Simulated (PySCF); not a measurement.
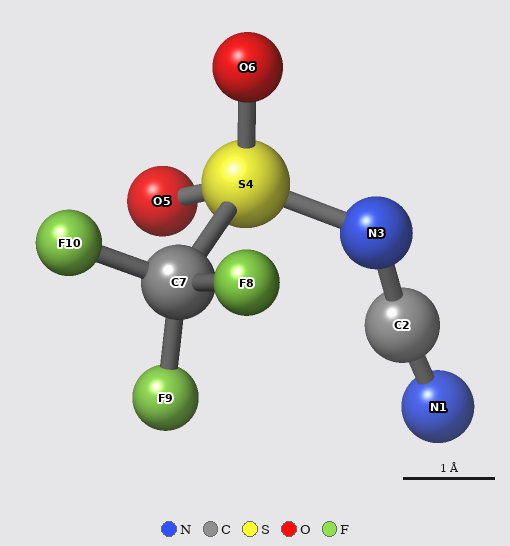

**Figure 1.** The structure (ball-and-stick view, seen at a tilt; atoms are numbered from 1 in the order of the input). Bond lengths as drawn: C–F 1.34 Å, C–N 1.16 to 1.29 Å, C–S 1.91 Å, N–S 1.56 Å and O–S 1.44 Å.

# C2F3N2O2S (charge −1): NMR shielding calculation

The run: NMR shielding calculation of C2F3N2O2S, charge −1. Method and program: GIAO PBE0/pcSseg-1 NMR shielding, non-relativistic, gas phase (PySCF 2.14.0).

The geometry comes from this level: GFN2-xTB. Figures and captions count atoms from 1; the log counts them from 0 in places.

**Input file**
```
{"job": {"kind": "nmr", "xc": "PBE0", "basis": "pcSseg-1"}, "charge": -1, "multiplicity": 1}
N      2.979122    -1.161313    -0.033739
C      2.121298    -0.463447     0.301581
N      1.221249     0.295331     0.822034
S      0.065462     0.942753     0.003039
O      0.317798     1.247483    -1.382436
O     -0.610361     1.938187     0.787983
C     -1.255251    -0.431131    -0.108009
F     -1.598627    -0.903963     1.100550
F     -0.850500    -1.482990    -0.834419
F     -2.381308     0.023744    -0.679111
```

The first line tells a small driver script what to run in PySCF; the rest is the geometry in Å.

Machine: 1 CPU thread, shared host.

Run as:
```bash
OMP_NUM_THREADS=1 python <driver script> task.json out
```

**What the program printed**
```
coarse grid: 11352 points
cycle   1  E = -1032.5000475274  dE =  2.600e+00  |g| = 1.533e+00  |ddm| = 3.472e+00
cycle   2  E = -1031.0922946247  dE =  1.408e+00  |g| = 3.173e+00  |ddm| = 3.223e+00
cycle   3  E = -1032.9018023735  dE = -1.810e+00  |g| = 3.373e-01  |ddm| = 2.430e+00
cycle   4  E = -1032.9130094032  dE = -1.121e-02  |g| = 2.479e-01  |ddm| = 3.886e-01
cycle   5  E = -1032.9249950121  dE = -1.199e-02  |g| = 5.872e-02  |ddm| = 1.837e-01
cycle   6  E = -1032.9255992632  dE = -6.043e-04  |g| = 2.019e-02  |ddm| = 5.046e-02
cycle   7  E = -1032.9256778955  dE = -7.863e-05  |g| = 3.470e-03  |ddm| = 1.552e-02
cycle   8  E = -1032.9256800359  dE = -2.140e-06  |g| = 9.475e-04  |ddm| = 3.109e-03
final grid: 113376 points
cycle   9  E = -1033.0235704019  dE = -3.081e-05  |g| = 1.050e-02  |ddm| = 2.331e-02
cycle  10  E = -1033.0235382928  dE =  3.211e-05  |g| = 1.684e-02  |ddm| = 1.957e-02
cycle  11  E = -1033.0235902280  dE = -5.194e-05  |g| = 1.967e-03  |ddm| = 1.250e-02
cycle  12  E = -1033.0235909184  dE = -6.903e-07  |g| = 5.937e-04  |ddm| = 1.786e-03
cycle  13  E = -1033.0235909734  dE = -5.500e-08  |g| = 3.173e-04  |ddm| = 5.526e-04
cycle  14  E = -1033.0235909939  dE = -2.046e-08  |g| = 3.982e-05  |ddm| = 2.122e-04
cycle  15  E = -1033.0235909941  dE = -2.499e-10  |g| = 1.371e-05  |ddm| = 3.859e-05
```

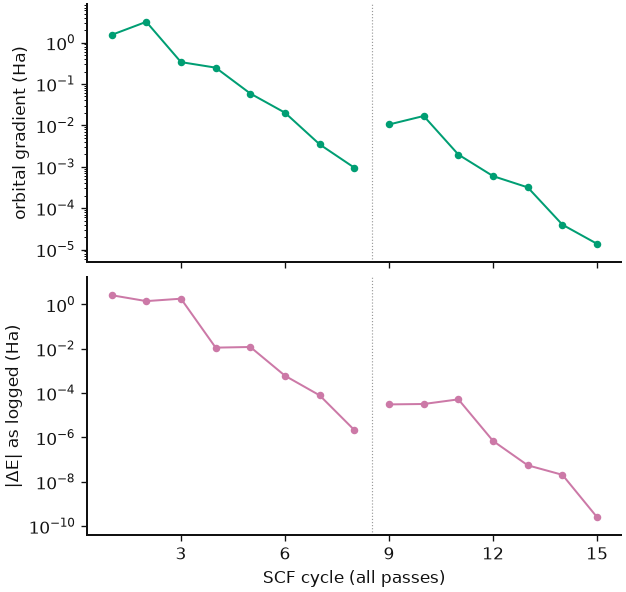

**Figure 2.** Convergence of the self-consistent field: orbital gradient and size of the energy change against the SCF cycle. The dotted line marks the change from a coarse to the final integration grid. The first 8 cycles use a coarse grid, the final grid takes over at cycle 9, and the field converges after 15 cycles in all.

```
converged SCF energy = -1033.0235909941

GIAO shielding tensors (ppm)
atom      isotropic    diamagn.    paramagn.     s11        s22        s33       span
  0 N       59.894     342.211    -282.317    -82.436    -22.505    284.624    367.059
  1 C       69.395     257.526    -188.132    -43.143    -38.040    289.367    332.510
  2 N      162.039     333.233    -171.194    119.143    135.680    231.295    112.152
  3 S      199.638    1050.029    -850.391     81.927    209.628    307.359    225.432
  4 O      110.610     401.118    -290.508     66.196    104.482    161.151     94.955
  5 O      136.922     398.102    -261.181    103.990    117.478    189.297     85.307
  6 C       52.242     248.130    -195.888     50.286     52.482     53.957      3.672
  7 F      265.414     474.494    -209.080    190.398    248.905    356.938    166.541
  8 F      265.986     475.958    -209.971    192.257    248.959    356.743    164.487
  9 F      267.382     472.436    -205.053    191.175    252.274    358.699    167.523
```

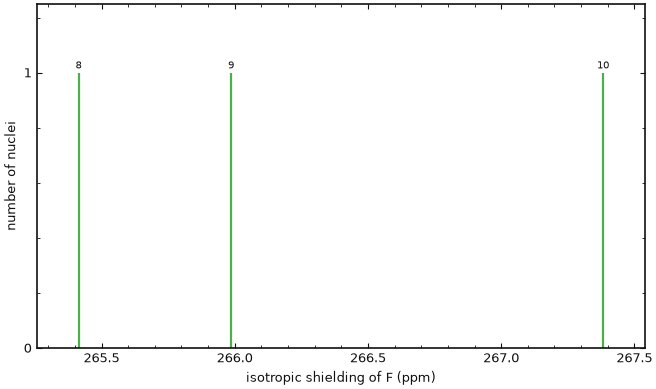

**Figure 3.** Isotropic shieldings of the fluorine nuclei in this fixed geometry, labelled by atom number; shielding grows to the right, so chemical shift grows to the left. The least shielded is F8 (265.4 ppm), the most shielded F10 (267.4 ppm).

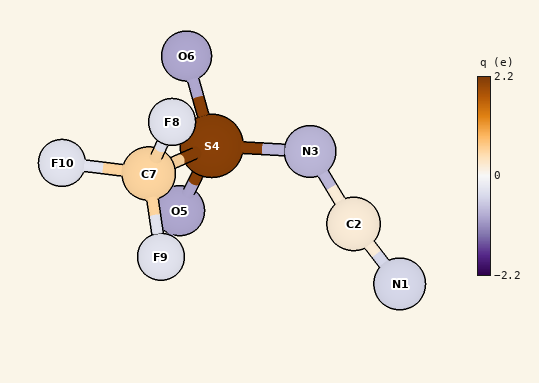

**Figure 4.** IAO charges, as the colour of each atom (ball-and-stick view, seen at a tilt; atoms are numbered from 1 in the order of the input). By element: N −0.76 to −0.45, C +0.22 to +0.55, S +2.10, O −0.91 and F −0.28 e.

**Key numbers**

| quantity | value |
| --- | --- |
| outcome | converged |
| total energy | −1033.023591 hartree |
| HOMO | −3.25 eV |
| LUMO | 5.11 eV |
| isotropic shielding, N | 59.9 to 162.0 ppm |
| isotropic shielding, C | 52.2 to 69.4 ppm |
| isotropic shielding, S | 199.6 ppm |
| isotropic shielding, O | 110.6 to 136.9 ppm |
| isotropic shielding, F | 265.4 to 267.4 ppm |
| wall time | 38 s |
| peak memory | 0.86 GiB |

Hardware: one thread of Arm Neoverse N1. The machine was shared with other jobs.
